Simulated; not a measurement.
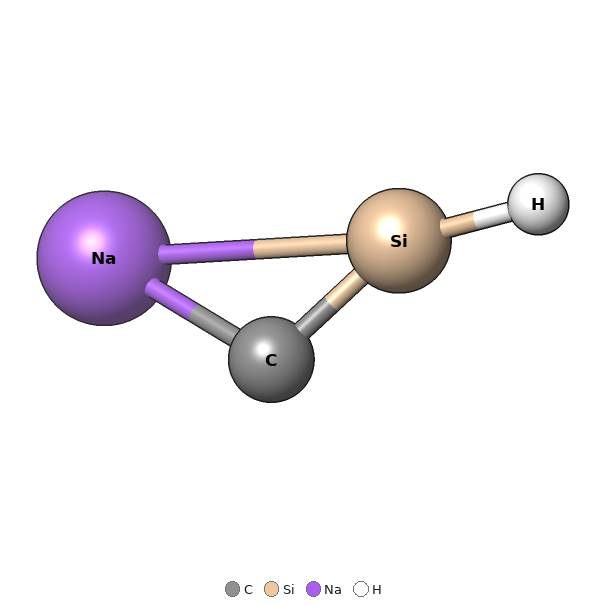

The geometry was computed by an optimisation with PBE-D4/def2-SVP. No frequency run is at hand to confirm it as a minimum. Level of theory: RKS PBE-D4/def2-SVP.

Computed properties:

The species is CHNaSi.
- dipole moment: 6.28 D

Timing: the run behind this (4 atoms in its input) took 10 s on 2 threads of Arm Neoverse N1. The host was shared, and the program was a development build.
